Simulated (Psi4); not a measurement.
## Single-point calculation of GaHSF2

- system: GaHSF2, SMILES [F][Ga]([F])[SH]
- method: HF/cc-pVTZ, RHF (Psi4 1.11)

The geometry comes from this level: PBE0-D4/def2-TZVP.

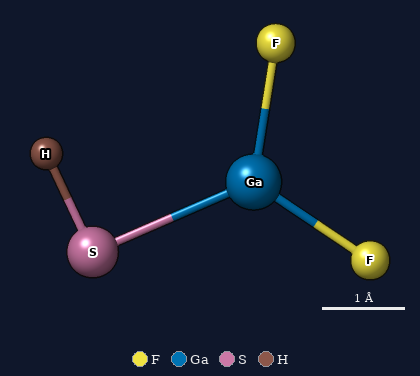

*The input geometry (ball-and-stick view, seen on its broad side). Sticks mark near contacts.*

Bond lengths as drawn: F–Ga 1.74 Å, Ga–S 2.16 Å and H–S 1.35 Å.

### Input file (job.py)
```python
import psi4

psi4.set_memory('1600 MB')
psi4.set_num_threads(1)
psi4.set_output_file('run.log', False)

geom = psi4.geometry("""
F     -0.326400    -1.486100     1.658600
Ga     0.142700    -0.389000     0.397700
F      1.855700    -0.271200     0.121400
S     -1.298500     0.749200    -0.745600
H     -0.323600     1.323500    -1.473600
symmetry c1
""")

psi4.set_options(dict(basis='cc-pVTZ', reference='rhf', scf_type='df', soscf=True))

e = psi4.energy("scf")
print(f'scf energy: {e:.10f} Eh')
for k, v in sorted(psi4.core.scalar_variables().items()):
    print(f'{k:45s} {v:18.10f}')
```

Launch command:
```bash
python job.py
```

### The program's output
```
h
    h
    h

    -----------------------------------------------------------------------

    Memory:     1.5 GiB
    Threads:    1
                ecpint, einsums, f̶o̶r̶t̶e̶, gauxc, gcp, g̶d̶m̶a̶, geometric, g̶p̶u̶_̶d̶f̶c̶c̶,
                i̶n̶t̶e̶g̶r̶a̶t̶o̶r̶x̶x̶, i̶p̶i̶, libefp, m̶d̶i̶, m̶p̶2̶d̶, m̶r̶c̶c̶, ooo,
                o̶p̶e̶n̶f̶e̶r̶m̶i̶o̶n̶p̶s̶i̶4̶, pcmsolver, p̶s̶i̶4̶f̶o̶c̶k̶c̶i̶, p̶s̶i̶x̶a̶s̶,
                p̶y̶e̶i̶n̶s̶u̶m̶s̶, r̶e̶s̶p̶, s̶i̶m̶i̶n̶t̶, s̶n̶s̶m̶p̶2̶,
                v̶2̶r̶d̶m̶_̶c̶a̶s̶s̶c̶f̶

   => Loading Basis Set <=

    Name: CC-PVTZ
    Role: ORBITAL
    Keyword: BASIS

         ---------------------------------------------------------
                                   SCF
                              RHF Reference
                        1 Threads,   1525 MiB Core
         ---------------------------------------------------------

  ==> Geometry <==

    Molecular point group: c1
    Full point group: C1

    Geometry (in Angstrom), charge = 0, multiplicity = 1:

       Center              X                  Y                   Z               Mass
    ------------   -----------------  -----------------  -----------------  -----------------
         F           -0.305300062323    -1.236564318341     1.401954061179    18.998403162730
         GA           0.163799937677    -0.139464318341     0.141054061179    68.925573500000
         F            1.876799937677    -0.021664318341    -0.135245938821    18.998403162730
         S           -1.277400062323     0.998735681659    -1.002245938821    31.972071174400
         H           -0.302500062323     1.573035681659    -1.730245938821     1.007825032230

  Running in c1 symmetry.

  Rotational constants: A =      0.20203  B =      0.09453  C =      0.06440 [cm^-1]
  Rotational constants: A =   6056.78970  B =   2833.79536  C =   1930.54842 [MHz]
  Nuclear repulsion =  365.687830020278000

  Charge       = 0
  Multiplicity = 1
  Electrons    = 66
  Nalpha       = 33
  Nbeta        = 33

  ==> Algorithm <==

  SCF Algorithm Type is DF.
  DIIS enabled.
  MOM disabled.
  Fractional occupation disabled.
  Guess Type is SAD.
  Energy threshold   = 1.00e-06
  Density threshold  = 1.00e-06
  Integral threshold = 1.00e-12

  ==> Primary Basis <==

  Basis Set: CC-PVTZ
    Blend: CC-PVTZ
    Number of shells: 53
    Number of basis functions: 151
    Number of Cartesian functions: 173
    Spherical Harmonics?: true
    Max angular momentum: 3

   => Loading Basis Set <=

    Name: (CC-PVTZ AUX)
    Role: JKFIT
    Keyword: DF_BASIS_SCF

  ==> Integral Setup <==

  DFHelper Memory: AOs need 0.091 GiB; user supplied 1.118 GiB.
  SCF_SUBTYPE=INCORE selected. In-core MEM_DF algorithm will be used.
  Using in-core AOs.

  ==> MemDFJK: Density-Fitted J/K Matrices <==

    J tasked:                   Yes
    K tasked:                   Yes
    wK tasked:                   No
    Memory [MiB]:              1144
    Algorithm:                 Core
    Schwarz Cutoff:           1E-12
    Mask sparsity (%):       3.3507
    Fitting Condition:        1E-10

   => Auxiliary Basis Set <=

  Basis Set: (CC-PVTZ AUX)
    Blend: CC-PVTZ-JKFIT
    Number of shells: 148
    Number of basis functions: 516
    Number of Cartesian functions: 641
    Spherical Harmonics?: true
    Max angular momentum: 4

  Minimum eigenvalue in the overlap matrix is 2.2678172182E-03.
  Reciprocal condition number of the overlap matrix is 4.7109471498E-04.
    Using symmetric orthogonalization.

  ==> Pre-Iterations <==

  SCF Guess: Superposition of Atomic Densities via on-the-fly atomic UHF (no occupation information).

   -------------------------
    Irrep   Nso     Nmo
   -------------------------
     A        151     151
   -------------------------
    Total     151     151
   -------------------------

  ==> Iterations <==

                           Total Energy        Delta E     RMS |[F,P]|

   @DF-RHF iter SAD: -2515.76401364357662   -2.51576e+03   0.00000e+00
   @DF-RHF iter   1: -2519.43927039420487   -3.67526e+00   1.25506e-02 ADIIS/DIIS
   @DF-RHF iter   2: -2520.05373885419340   -6.14468e-01   9.64135e-03 ADIIS/DIIS
   @DF-RHF iter   3: -2520.49960933978309   -4.45870e-01   6.94806e-04 SOSCF, nmicro=5
   @DF-RHF iter   4: -2520.50433475394084   -4.72541e-03   1.14091e-05 SOSCF, nmicro=5
   @DF-RHF iter   5: -2520.50433620160447   -1.44766e-06   2.89224e-07 SOSCF, nmicro=5
   @DF-RHF iter   6: -2520.50433620238800   -7.83530e-10   9.53919e-09 SOSCF, nmicro=conv
  Energy and wave function converged.

  ==> Post-Iterations <==

    Orbital Energies [Eh]
    ---------------------

    Doubly Occupied:

       1A   -378.870079     2A    -91.990192     3A    -48.218904
       4A    -42.548959     5A    -42.545016     6A    -42.544838
       7A    -26.263966     8A    -26.262719     9A     -8.993183
      10A     -6.674108    11A     -6.673524    12A     -6.672483
      13A     -6.459142    14A     -4.557205    15A     -4.550901
      16A     -4.550459    17A     -1.549599    18A     -1.545158
      19A     -1.269770    20A     -1.269303    21A     -1.268616
      22A     -1.263466    23A     -1.256278    24A     -0.990004
      25A     -0.697244    26A     -0.645322    27A     -0.634052
      28A     -0.630933    29A     -0.616014    30A     -0.610077
      31A     -0.572604    32A     -0.483100    33A     -0.421107

    Virtual:

      34A      0.055029    35A      0.071707    36A      0.118438
      37A      0.146842    38A      0.171732    39A      0.209858
      40A      0.265561    41A      0.299460    42A      0.311378
      43A      0.313539    44A      0.354475    45A      0.361752
      46A      0.386691    47A      0.429573    48A      0.440214
      49A      0.523977    50A      0.527055    51A      0.550613
      52A      0.588806    53A      0.634554    54A      0.666429
      55A      0.699304    56A      0.819780    57A      0.888761
      58A      0.924575    59A      0.943989    60A      0.987858
      61A      1.053361    62A      1.069294    63A      1.072052
      64A      1.102205    65A      1.112566    66A      1.121638
      67A      1.126338    68A      1.162102    69A      1.177121
      70A      1.185474    71A      1.187428    72A      1.231916
      73A      1.267922    74A      1.329314    75A      1.339780
      76A      1.400431    77A      1.435054    78A      1.486500
      79A      1.785493    80A      1.806378    81A      1.830418
      82A      1.878821    83A      1.904048    84A      1.921769
      85A      1.963261    86A      1.974781    87A      2.077444
      88A      2.121777    89A      2.125205    90A      2.156359
      91A      2.175136    92A      2.258089    93A      2.276348
      94A      2.310896    95A      2.352171    96A      2.379134
      97A      2.418747    98A      2.475483    99A      2.510063
     100A      2.569854   101A      2.620369   102A      2.672032
     103A      2.681355   104A      2.751267   105A      2.777570
     106A      2.884411   107A      3.096802   108A      3.138358
     109A      3.228517   110A      3.238676   111A      3.553442
     112A      3.586770   113A      3.933698   114A      4.056937
     115A      4.226386   116A      4.260858   117A      4.321973
     118A      4.619656   119A      5.211563   120A      5.224233
     121A      5.281528   122A      5.335104   123A      5.451895
     124A      5.477090   125A      5.811360   126A      7.409863
     127A      7.417662   128A      7.419419   129A      7.423035
     130A      7.424304   131A      7.428777   132A      7.429241
     133A      7.433594   134A      7.437807   135A      7.442627
     136A      7.443433   137A      7.445551   138A      7.472521
     139A      7.474086   140A      8.908487   141A      8.930996
     142A      8.949072   143A      8.959234   144A      9.119066
     145A      9.123126   146A      9.163173   147A      9.234240
     148A      9.247825   149A      9.359123   150A     11.770145
     151A     11.811797

    Final Occupation by Irrep:
              A
    DOCC [    33 ]
    NA   [    33 ]
    NB   [    33 ]

  @DF-RHF Final Energy: -2520.50433620238800

   => Energetics <=

    Nuclear Repulsion Energy =            365.6878300202779997
    One-Electron Energy =               -4244.1876838363996285
    Two-Electron Energy =                1357.9955176137334547
    Total Energy =                      -2520.5043362023880036

Computation Completed

Properties will be evaluated at   0.000000,   0.000000,   0.000000 [a0]

Properties computed using the SCF density matrix

 Multipole Moments:

 ------------------------------------------------------------------------------------
     Multipole            Electronic (a.u.)      Nuclear  (a.u.)        Total (a.u.)
 ------------------------------------------------------------------------------------

 L = 1.  Multiply by 2.5417464519 to convert [e a0] to [Debye]
 Dipole X            :          2.5591487           -2.8716356           -0.3124869
 Dipole Y            :         -3.0285114            3.6005991            0.5720877
 Dipole Z            :          3.1541507           -3.7664735           -0.6123228
 Magnitude           :                                                    0.8943555

 ------------------------------------------------------------------------------------

	total time  =          5 seconds =       0.08 minutes
```

### Standard output
```
scf energy: -2520.5043362024 Eh
CURRENT ENERGY                                  -2520.5043362024
CURRENT REFERENCE ENERGY                        -2520.5043362024
DD SOLVATION ENERGY                                 0.0000000000
HF KINETIC ENERGY                                2520.6094391996
HF POTENTIAL ENERGY                             -5041.1137754020
HF TOTAL ENERGY                                 -2520.5043362024
HF VIRIAL RATIO                                     1.9999583025
NUCLEAR REPULSION ENERGY                          365.6878300203
ONE-ELECTRON ENERGY                             -4244.1876838364
PCM POLARIZATION ENERGY                             0.0000000000
PE ENERGY                                           0.0000000000
SCF ITERATION ENERGY                            -2520.5043362024
SCF ITERATIONS                                      6.0000000000
SCF TOTAL ENERGY                                -2520.5043362024
TWO-ELECTRON ENERGY                              1357.9955176137
```

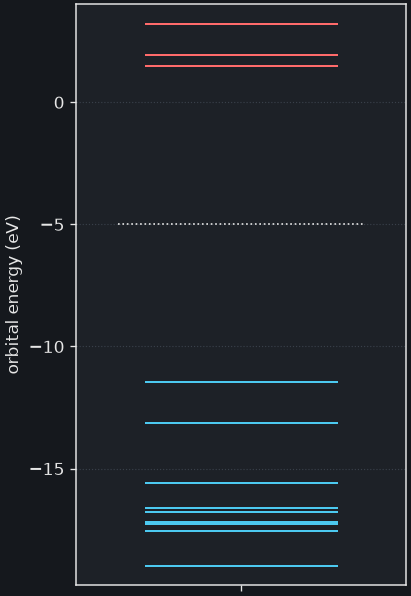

*Orbital energies near the frontier; the dotted line parts filled from empty levels, and levels within 0.02 eV of each other stand side by side.*

Highest filled −11.46 eV, lowest empty 1.50 eV, 12.96 eV apart.

### Results in brief

- outcome: converged
- total energy: −2520.504336 hartree
- basis functions: 151
- HOMO: −11.46 eV
- LUMO: 1.50 eV
- dipole moment: 2.27 D
- hardware: 1 thread of Intel Xeon (Sapphire Rapids), 16 GiB of memory available, shared host
- wall time: 6.9 s
- peak memory: 0.68 GiB
